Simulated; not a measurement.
Input file:

```
crystal:
  periodic: [false, false, false]
  atoms:
    - {symbol: C, position_ang: [-0.830572, -0.602333, 2.145896]}
    - {symbol: C, position_ang: [0.902542, -0.317577, -2.002509]}
    - {symbol: Mo, position_ang: [0.151244, 0.823269, -0.423557]}
    - {symbol: O, position_ang: [-0.064787, -0.260246, 1.029598]}
    - {symbol: S, position_ang: [1.568919, 2.355238, -0.125085]}
    - {symbol: S, position_ang: [-1.665701, 1.620276, -1.125195]}
    - {symbol: H, position_ang: [-0.653557, -1.662461, 2.385754]}
    - {symbol: H, position_ang: [-1.904180, -0.451103, 1.946007]}
    - {symbol: H, position_ang: [-0.530570, 0.010285, 3.011270]}
    - {symbol: H, position_ang: [1.054758, 0.296285, -2.902255]}
    - {symbol: H, position_ang: [0.181643, -1.121641, -2.222940]}
    - {symbol: H, position_ang: [1.867163, -0.745092, -1.683082]}
basis:
  gaussian:
    orbitals: def2-SVPD
hamiltonian:
  xc: {name: PBE0}
output:
  forces: true
  orbitals: {seedname: orbitals}
```

Command:

```sh
dft run input.yaml --threads 2 --pin off --max-ram 6090MiB --events-out events.jsonl --progress --plain --runs-dir runs
```

Geometry: PBE0-D4/def2-SVP; core potentials replace the inner electrons of Mo.

These are results of an electronic-structure code, isolated molecule in a Gaussian basis; Kohn-Sham density functional theory, functional PBE0, not measurements.

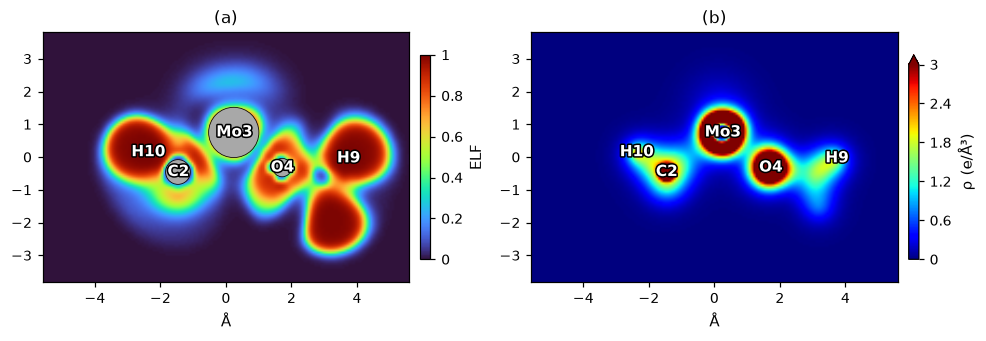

C2H6MoOS2. (a) ELF; (b) electron density on the plane of atoms Mo3, C2 and H10. Grey discs cover the atomic cores in the ELF map.

**Describe what can be read from this map.**

- The plane passes through C, Mo, O and H nuclei.
- Mo–O (1.83 Å): the density is about 1.2 e/Å³ at the midpoint; the ELF peaks at about 0.85 in the valence shell of O, 0.5 Å from its nucleus, and drops to about 0.25 between the two atoms.
- C–Mo (2.09 Å): ρ at the midpoint is about 0.95 e/Å³; the ELF peaks at about 0.90 in the valence shell of C, 0.7 Å from its nucleus, and is about 0.55 at the midpoint.
- C–H (1.10 Å): the density is about 1.9 e/Å³ at the midpoint; the ELF climbs to about 1 towards the hydrogen, as it does in any bond to H; a covalent bond by its length.

Run time: the run behind this (12 atoms in its input) took 8.4 s (wall time) on 2 threads of Intel Xeon Platinum 8488C (Sapphire Rapids). The host was shared, and the program was a development build.
